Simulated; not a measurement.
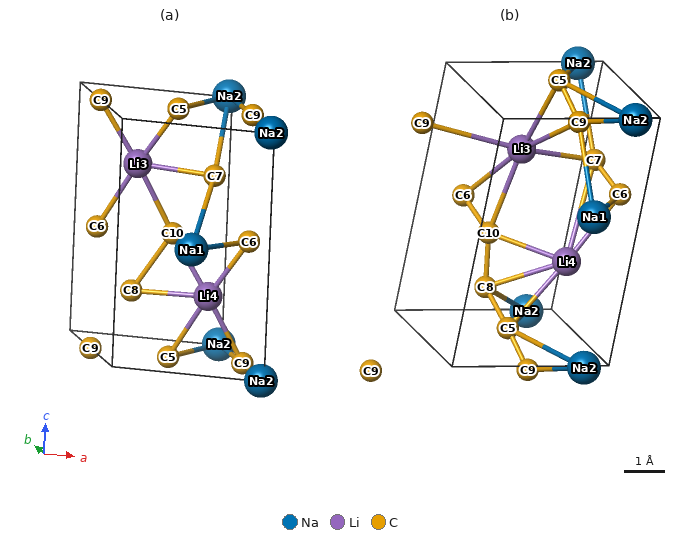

The structure of crystalline NaLiC3 (a generated structure, set up in P1) (coarse preliminary run) before (left) and after (right) a relaxation, at one scale.

Style: ball-and-stick. Shown: the cell of the calculation, slightly off an axis.

Method: DFT PBE, scalar-relativistic, plane waves, PAW. (plane-wave cutoff 420 eV; k-point mesh 6 × 6 × 4; occupations gaussian; smearing width 0.1 eV; no spin polarisation; cell and atoms relaxed; force threshold 0.015 eV/Å; at most 120 steps)

What changed between the two?

Answer. The run was cut off at its time limit before the relaxation converged, so the last structure is only a point on the way. The energy falls by 1401 meV per atom in 29 geometry steps. The largest force component goes from 1.4 to 0.19 eV/Å. The pressure goes from −3.87 to −0.04 GPa. The atom that moves furthest relative to the cell is C9 (1.82 Å roughly along [−3 −2 −1]). By element the largest moves are C 1.82 Å, Na 1.19 Å, Li 0.54 Å. The volume changes by +11.8 %, with a 3.883 → 4.076 Å (+5.0 %), b 5.237 → 6.037 Å (+15.3 %), c 6.692 → 6.638 Å (−0.8 %), α 101.1° → 95.4°, β 89.9° → 74.5°, γ 111.3° → 118.1°. Some distances before and after: C5–C9 1.995 → 3.646 Å, C8–C9 1.950 → 3.575 Å, Na1–C10 2.598 → 4.209 Å, C5–C7 1.987 → 3.495 Å. New near contacts form: C5–C8 (1.97 → 1.40 Å), C5–C9 (1.89 → 1.26 Å), C6–C10 (1.91 → 1.41 Å), C6–C7 (1.91 → 1.26 Å). Near contacts open: Li3–C7 (1.93 → 3.17 Å), Li4–C9 (1.98 → 2.97 Å), Na1–C7 (2.59 → 3.96 Å), Na2–C9 (2.66 → 3.89 Å). Among the angles between lasting bonds that change: Li3–C10–Li4 169.5° → 86.7°, Na2–C5–Li4 90.1° → 143.9°, C5–Li4–C10 117.7° → 69.6°. The space group stays P1 (No. 1). Cost: 5.4 min on 1 thread of AMD EPYC 9R45 96-Core Processor (Zen 5), on a shared host, peak memory 0.6 GiB.
